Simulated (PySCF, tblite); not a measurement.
**C8H10GeO: geometry, infrared bands and NMR shifts**

What infrared bands and NMR shifts should C8H10GeO (`O=C1CC(C2=[CH][GeH2][CH]=C2)C1`) show?

The runs use tblite 0.8.0 and PySCF 2.14.0, with density-fitted response routines of our own; the level of theory stands in each step. All values are computed, except where a source is named. Atoms count from 0, in the outputs and in this text.

### Step 1. Starting geometry

20 atoms, charge 0, multiplicity 1; geometry from: force field or distance geometry start.

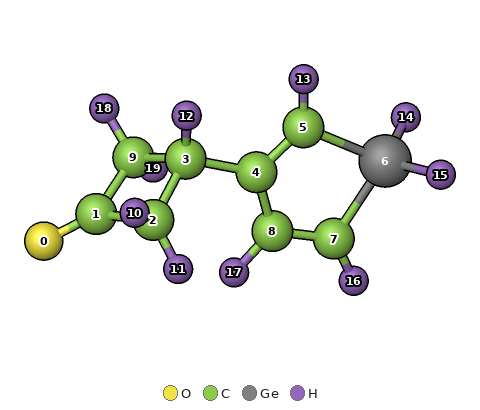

As it starts; oxygen yellow, carbon green, germanium grey, hydrogen purple, atoms numbered; sticks join atoms by distance.

### Step 2. Geometry optimisation with GFN2-xTB

What the job is given:

```
{"job": {"kind": "relax", "xc": "GFN2-xTB", "basis": "xTB"}, "charge": 0, "multiplicity": 1}
O     -3.656500    -0.626400    -1.221800
C     -2.692100    -0.373900    -0.565100
C     -1.777600    -1.093500     0.425400
C     -1.061100     0.196800     0.670000
C      0.429300     0.135700     0.318100
C      1.288600     0.727400     1.091900
Ge     3.056800     0.462200     0.322500
C      2.187000    -0.512700    -1.070600
C      0.903400    -0.519400    -0.827200
C     -1.870700     0.857700    -0.393600
H     -2.342900    -1.472300     1.293700
H     -1.248800    -1.898200    -0.101700
H     -1.198000     0.552600     1.722600
H      1.177100     1.284000     2.009100
H      3.673700     1.785600    -0.158900
H      3.945800    -0.392800     1.236000
H      2.700600    -0.971600    -1.905100
H      0.213500    -1.054100    -1.553000
H     -2.449200     1.747900    -0.016600
H     -1.284100     1.175600    -1.278800
```

Started as:

```sh
$ OMP_NUM_THREADS=1 python probes_run.py task.json out
```

One launch serves the whole session: the jobs run in the order shown.

The log of the run:

```text
step      E/eV     max force
  0    -764.69712    3.761
  1    -765.08891    2.175
  2    -765.18050    0.574
  3    -765.21892    0.510
  4    -765.25031    0.862
  5    -765.26784    0.664
  6    -765.28484    0.440
  7    -765.30369    0.257
  8    -765.30818    0.191
  9    -765.31512    0.122
 10    -765.31796    0.167
 11    -765.32089    0.132
 12    -765.32322    0.126
 13    -765.32526    0.093
 14    -765.32646    0.078
 15    -765.32716    0.063
 16    -765.32762    0.049
 17    -765.32796    0.045
 18    -765.32829    0.042
 19    -765.32868    0.049
 20    -765.32906    0.045
 21    -765.32935    0.042
 22    -765.32955    0.031
 23    -765.32974    0.035
 24    -765.32994    0.037
 25    -765.33016    0.037
 26    -765.33037    0.035
 27    -765.33060    0.038
 28    -765.33087    0.046
 29    -765.33117    0.041
 30    -765.33151    0.051
 31    -765.33192    0.060
 32    -765.33248    0.065
 33    -765.33318    0.069
 34    -765.33395    0.063
 35    -765.33468    0.056
 36    -765.33535    0.056
 37    -765.33600    0.059
 38    -765.33667    0.059
 39    -765.33728    0.052
 40    -765.33777    0.048
 41    -765.33814    0.039
 42    -765.33841    0.035
 43    -765.33860    0.026
 44    -765.33876    0.025
 45    -765.33892    0.035
 46    -765.33909    0.036
 47    -765.33926    0.034
 48    -765.33944    0.026
 49    -765.33962    0.032
 50    -765.33979    0.036
 51    -765.33994    0.028
 52    -765.34009    0.027
 53    -765.34026    0.031
 54    -765.34053    0.044
 55    -765.34088    0.055
 56    -765.34123    0.046
 57    -765.34147    0.031
 58    -765.34160    0.026
 59    -765.34168    0.021
 60    -765.34178    0.028
 61    -765.34188    0.028
 62    -765.34197    0.028
 63    -765.34204    0.021
 64    -765.34209    0.017
 65    -765.34215    0.024
 66    -765.34223    0.028
 67    -765.34231    0.029
 68    -765.34237    0.019
 69    -765.34242    0.016
 70    -765.34246    0.015
 71    -765.34251    0.019
 72    -765.34258    0.026
 73    -765.34268    0.028
 74    -765.34281    0.034
 75    -765.34295    0.035
 76    -765.34309    0.025
 77    -765.34323    0.036
 78    -765.34336    0.036
 79    -765.34346    0.022
 80    -765.34352    0.017
 81    -765.34356    0.017
 82    -765.34359    0.014
 83    -765.34362    0.014
 84    -765.34365    0.014
 85    -765.34367    0.009
```

The steps of the relaxation: (not every step is listed)

```
step  energy from step 0 (eV)  largest force (eV/Å)
   0                   0.0000                3.7606
   1                  -0.3918                2.1751
   2                  -0.4834                0.5741
   3                  -0.5218                0.5103
   4                  -0.5532                0.8621
   5                  -0.5707                0.6638
   6                  -0.5877                0.4398
   7                  -0.6066                0.2568
   8                  -0.6111                0.1910
  15                  -0.6300                0.0630
  22                  -0.6324                0.0308
  29                  -0.6341                0.0406
  36                  -0.6382                0.0561
  43                  -0.6415                0.0260
  50                  -0.6427                0.0358
  57                  -0.6443                0.0310
  64                  -0.6450                0.0173
  71                  -0.6454                0.0193
  78                  -0.6462                0.0357
  80                  -0.6464                0.0173
  81                  -0.6464                0.0171
  82                  -0.6465                0.0141
  83                  -0.6465                0.0143
  84                  -0.6465                0.0143
  85                  -0.6465                0.0088
```

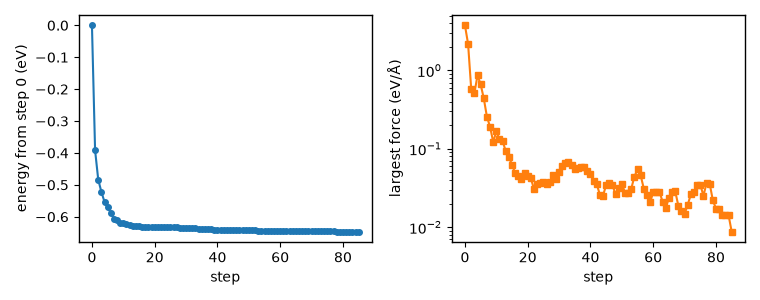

Energy and force, step by step.

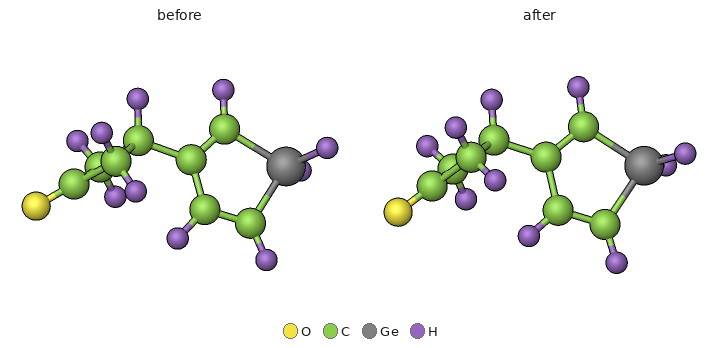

Before and after, at one scale.

Distances of close pairs at the start and the end, largest changes first:

```
  bond  before (Å)  after (Å)  change (Å)
 C4–C8       1.402      1.468      +0.066
 C3–C9       1.491      1.550      +0.059
 C2–C3       1.496      1.550      +0.054
C8–H17       1.135      1.082      -0.054
 C4–C5       1.299      1.341      +0.042
Ge6–C7       1.910      1.950      +0.040
 C3–C4       1.533      1.494      -0.039
C9–H18       1.127      1.089      -0.038
```

The end geometry stands in the next job.

### Step 3. Vibrational analysis with GFN2-xTB

What the job is given:

```
{"job": {"kind": "ir", "xc": "GFN2-xTB", "basis": "xTB"}, "charge": 0, "multiplicity": 1}
O     -3.499744    -0.899073    -1.296981
C     -2.631237    -0.477787    -0.590837
C     -1.803396    -1.080928     0.522094
C     -1.048346     0.266130     0.652552
C      0.413979     0.209376     0.354175
C      1.365786     0.680170     1.173701
Ge     3.110208     0.385719     0.363729
C      2.181096    -0.422844    -1.147840
C      0.867813    -0.391988    -0.905641
C     -1.933328     0.859250    -0.473120
H     -2.386121    -1.371030     1.394871
H     -1.195361    -1.932070     0.218747
H     -1.206244     0.750169     1.617574
H      1.129250     1.138633     2.119163
H      3.890040     1.628776     0.053387
H      4.015280    -0.541127     1.119590
H      2.589906    -0.846901    -2.049135
H      0.129835    -0.786558    -1.590986
H     -2.590315     1.671261    -0.165545
H     -1.404249     1.171501    -1.372536
```

The log of the run:

```text
mode    cm-1     km/mol
  1      22.8      6.75
  2      51.1      0.92
  3     115.9      0.36
  4     198.5      3.74
  5     209.5      0.64
  6     258.2      3.24
  7     307.5      1.59
  8     408.3      2.67
  9     429.1     13.76
 10     435.4     49.00
 11     473.1     24.34
 12     532.4      1.55
 13     536.5     48.97
 14     578.5     39.74
 15     611.6      7.02
 16     649.0     16.67
 17     687.6      4.04
 18     697.5      3.61
 19     737.7     22.85
 20     774.4     57.40
 21     779.1      0.63
 22     825.3    201.97
 23     851.2     67.27
 24     921.8      0.44
 25     925.4      2.54
 26     967.3      0.05
 27     974.1     14.28
 28    1025.5     15.72
 29    1040.9      8.07
 30    1079.0    109.98
 31    1089.0      2.43
 32    1113.9      1.75
 33    1118.0      3.54
 34    1197.6      1.95
 35    1210.5      2.43
 36    1216.5     10.63
 37    1241.3      2.17
 38    1301.6      2.85
 39    1324.7      3.95
 40    1413.5     26.63
 41    1423.4      1.90
 42    1559.5      5.97
 43    1622.4     10.59
 44    1856.5    580.16
 45    1970.1    288.76
 46    2024.7    467.71
 47    2974.3     23.08
 48    2996.8      0.52
 49    3000.5     27.48
 50    3008.1      6.29
 51    3009.6     18.53
 52    3052.7     39.84
 53    3087.0     16.17
 54    3093.1     56.71
```

Which atoms move in the most intense modes:

```
cm⁻¹  km/mol                                  atoms
 774    57.4  H16 28 %, H13 26 %, C4 14 %, H17 10 %
 825   202.0                     H15 45 %, H14 45 %
 851    67.3                       C8 24 %, C5 15 %
1079   110.0              C1 54 %, C2 13 %, C9 13 %
1856   580.2                       C1 65 %, O0 34 %
1970   288.8                     H14 50 %, H15 49 %
2025   467.7                     H15 50 %, H14 49 %
3093    56.7                               H16 83 %
```

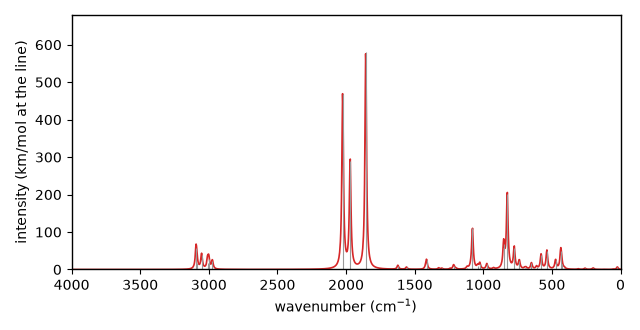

The infrared spectrum from these modes, unscaled. Lines are broadened to a width of 14 cm⁻¹ (Lorentzian).

### Step 4. Shielding tensors: PBE0/pcSseg-1

Settings changed since step 3:

```diff
@@ -1,2 +1,2 @@
-{"job": {"kind": "ir", "xc": "GFN2-xTB", "basis": "xTB"}, "charge": 0, "multiplicity": 1}
+{"job": {"kind": "nmr", "xc": "PBE0", "basis": "pcSseg-1"}, "charge": 0, "multiplicity": 1}
 O     -3.499744    -0.899073    -1.296981
```

With the program's defaults for keys left out, this is: GIAO PBE0/pcSseg-1 NMR shielding, non-relativistic, gas phase.

The log of the run:

```text
coarse grid: 78760 points
cycle   1  E = -2461.8619450617  dE =  1.061e+00  |g| = 1.168e+00  |ddm| = 4.459e+00
cycle   2  E = -2461.4831762194  dE =  3.788e-01  |g| = 1.802e+00  |ddm| = 2.359e+00
cycle   3  E = -2462.0091860850  dE = -5.260e-01  |g| = 4.269e-01  |ddm| = 1.863e+00
cycle   4  E = -2462.0418454895  dE = -3.266e-02  |g| = 8.601e-02  |ddm| = 3.534e-01
cycle   5  E = -2462.0428899223  dE = -1.044e-03  |g| = 2.665e-02  |ddm| = 9.575e-02
cycle   6  E = -2462.0430484473  dE = -1.585e-04  |g| = 1.049e-02  |ddm| = 3.474e-02
cycle   7  E = -2462.0430735563  dE = -2.511e-05  |g| = 2.509e-03  |ddm| = 9.468e-03
cycle   8  E = -2462.0430748897  dE = -1.333e-06  |g| = 6.741e-04  |ddm| = 2.986e-03
final grid: 167632 points
cycle   9  E = -2462.0431164615  dE =  1.541e-07  |g| = 1.247e-03  |ddm| = 3.370e-03
cycle  10  E = -2462.0431154325  dE =  1.029e-06  |g| = 2.597e-03  |ddm| = 3.028e-03
cycle  11  E = -2462.0431167864  dE = -1.354e-06  |g| = 1.766e-04  |ddm| = 2.024e-03
cycle  12  E = -2462.0431167935  dE = -7.054e-09  |g| = 1.355e-05  |ddm| = 1.784e-04
cycle  13  E = -2462.0431167935  dE = -4.002e-11  |g| = 5.428e-06  |ddm| = 2.247e-05
converged SCF energy = -2462.0431167935

GIAO shielding tensors (ppm)
atom      isotropic    diamagn.    paramagn.     s11        s22        s33       span
  0 O     -355.184     393.907    -749.092   -933.678   -433.146    301.270   1234.949
  1 C      -26.152     255.989    -282.142   -114.048    -67.502    103.092    217.140
  2 C      132.524     253.422    -120.898     97.730    144.143    155.700     57.970
  3 C      155.645     244.442     -88.797    136.020    148.655    182.261     46.241
  4 C       17.666     258.071    -240.405   -101.928     26.489    128.436    230.364
  5 C       58.528     252.817    -194.289    -36.464     57.876    154.172    190.636
  6 Ge    1481.200    2754.627   -1273.427   1349.672   1481.332   1612.597    262.925
  7 C       46.241     257.752    -211.512    -61.405     32.869    167.259    228.664
  8 C       36.165     253.976    -217.811    -83.174     47.626    144.044    227.218
  9 C      132.661     253.413    -120.752     98.011    144.171    155.800     57.790
 10 H       28.313      29.405      -1.092     24.493     27.138     33.307      8.815
 11 H       28.640      30.809      -2.168     25.029     28.339     32.553      7.524
 12 H       28.318      33.037      -4.719     23.988     28.550     32.416      8.428
 13 H       25.577      32.909      -7.332     23.866     24.949     27.917      4.050
 14 H       27.096      28.439      -1.343     20.844     21.263     39.182     18.338
 15 H       27.105      28.452      -1.347     20.875     21.257     39.183     18.307
 16 H       24.986      30.916      -5.930     23.779     24.864     26.316      2.538
 17 H       24.506      32.854      -8.348     21.491     22.503     29.524      8.033
 18 H       28.316      29.386      -1.070     24.499     27.128     33.321      8.822
 19 H       28.618      30.807      -2.189     25.001     28.331     32.521      7.520
```

Run time: 83 s. Hardware: 1 thread of Arm Neoverse V1, shared host; peak memory 1.1 GiB.

The references, computed at this level on geometries of the same kind, shield at (ppm): ¹H TMS 31.72, ¹³C TMS 186.9, ¹⁷O H2O 336.1, ⁷³Ge GeMe4 1331. Their shielding less the atom's gives the shift. The references are single molecules in the gas phase, so shifts against H2O, NH3, PH3, H3PO4 or CFCl3 are not on the usual liquid scales and can be off by tens of ppm. Atoms listed in one row are averaged.

```
   atoms                                                  environment  σ (ppm)  δ (ppm)
      C1                                       ketone carbonyl carbon    -26.2    213.1
      C4                              fully substituted alkene carbon     17.7    169.3
      C8                                                    alkene CH     36.2    150.8
      C7                                                    alkene CH     46.2    140.7
      C5                                                    alkene CH     58.5    128.4
  C2, C9                                      sp3 CH2 α to a carbonyl    132.6     54.3
      C3                                               allylic sp3 CH    155.6     31.3
     H17                                     hydrogen on an alkene CH    24.51     7.21
     H16                                     hydrogen on an alkene CH    24.99     6.73
     H13                                     hydrogen on an alkene CH    25.58     6.14
H14, H15  hydrogen on a germanium bonded to 2 C, in a 5-membered ring    27.10     4.62
H10, H18                       hydrogen on an sp3 CH2 α to a carbonyl    28.31     3.40
     H12                                hydrogen on an allylic sp3 CH    28.32     3.40
H11, H19                       hydrogen on an sp3 CH2 α to a carbonyl    28.63     3.09
      O0                                                ketone oxygen   -355.2    691.3
     Ge6           germanium bonded to 2 C, 2 H, in a 5-membered ring     1481     -150
```

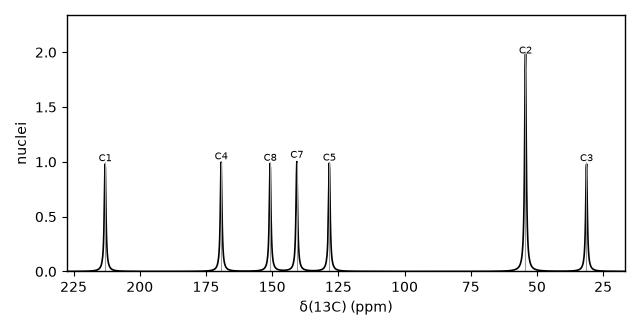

¹³C lines at the computed shifts, without couplings. Lines are broadened to a width of 0.73 ppm (Lorentzian).

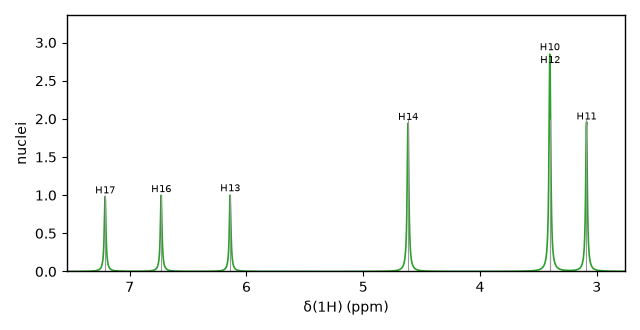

¹H lines at the computed shifts, without couplings. Lines are broadened to a width of 0.02 ppm (Lorentzian).

The run also stored atomic charges by several schemes (e):

```
 atoms  Mulliken    IAO  Hirshfeld  ESP fit
    O0     -0.33  -0.38      -0.24    -0.52
    C1      0.19   0.40       0.17     0.77
C2, C9     -0.14  -0.34      -0.08    -0.62
    C3     -0.28  -0.12      -0.03     0.36
    C4     -0.11   0.01       0.00     0.02
    C5     -0.36  -0.42      -0.15    -0.49
   Ge6      0.61   0.63       0.33     0.55
    C7     -0.37  -0.39      -0.14    -0.46
    C8     -0.05  -0.15      -0.05    -0.03
```

ESP fit charges:

O0 -0.52; C1 0.77; C2 -0.62; C3 0.36; C4 0.02; C5 -0.49; Ge6 0.55; C7 -0.46; C8 -0.03; C9 -0.63; H10 0.18; H11 0.18; H12 0.02; H13 0.18; H14 -0.09; H15 -0.09; H16 0.20; H17 0.12; H18 0.18; H19 0.18

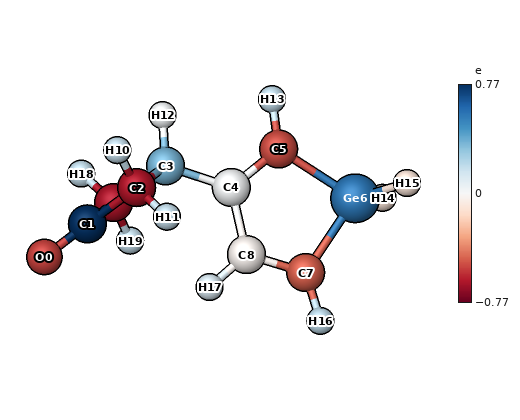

ESP fit charges, as colours on the atoms.

Mayer bond orders: O0–C1 2.06, C1–C2 0.97, C2–C3 0.99, C3–C4 0.98, C4–C5 1.75, C5–Ge6 0.90, Ge6–C7 0.89, C7–C8 1.80, C3–C9 0.99, C9–C1 0.97, C8–C4 1.05.

Ring of atoms C1, C2, C3, C9: NICS(0) 9.0, NICS(1) -0.2, NICS(1)zz -0.2 ppm (means of both faces).

Ring of atoms C4, C5, Ge6, C7, C8: NICS(0) 0.0, NICS(1) -2.4, NICS(1)zz 0.4 ppm (means of both faces).

### Step 5. What came out

| quantity | value |
| --- | --- |
| strongest single infrared mode (GFN2-xTB) | 1856 cm⁻¹, 580 km/mol |
| zero-point energy (GFN2-xTB) | 92.9 kcal/mol |
| ¹³C shifts against TMS (PBE0/pcSseg-1, means over atoms taken as alike) | 213.1, 169.3, 150.8, 140.7, 128.4, 54.3, 31.3 ppm |
| ¹H shifts against TMS (PBE0/pcSseg-1, means over atoms taken as alike) | 7.21, 6.73, 6.14, 4.62, 3.40, 3.40, 3.09 ppm |
| ¹⁷O shifts against H2O (PBE0/pcSseg-1) | 691.3 ppm |
| ⁷³Ge shifts against GeMe4 (PBE0/pcSseg-1) | -150 ppm |

What this shows: Relaxing lowered the energy by 0.647 eV in 85 steps; the close pair that moved most is C4–C8, from 1.402 to 1.468 Å. No mode is imaginary among the 54: a minimum at this level. The strongest single mode, at 1856 cm⁻¹, moves mainly C1 and O0. Unscaled tight-binding wavenumbers are off by several per cent, some by more. Its intensities can rank the bands wrongly. The most deshielded carbon is C1 (ketone carbonyl carbon), at 213.1 ppm: the double bond to the heteroatom, with no lone-pair donor beside it, deshields it most. At PBE0/pcSseg-1: Shielding is most anisotropic at O0 (span 1235 ppm, paramagnetic term -749 ppm). Spin-orbit coupling is left out, which matters for shieldings and couplings at and beside the heavy atoms.
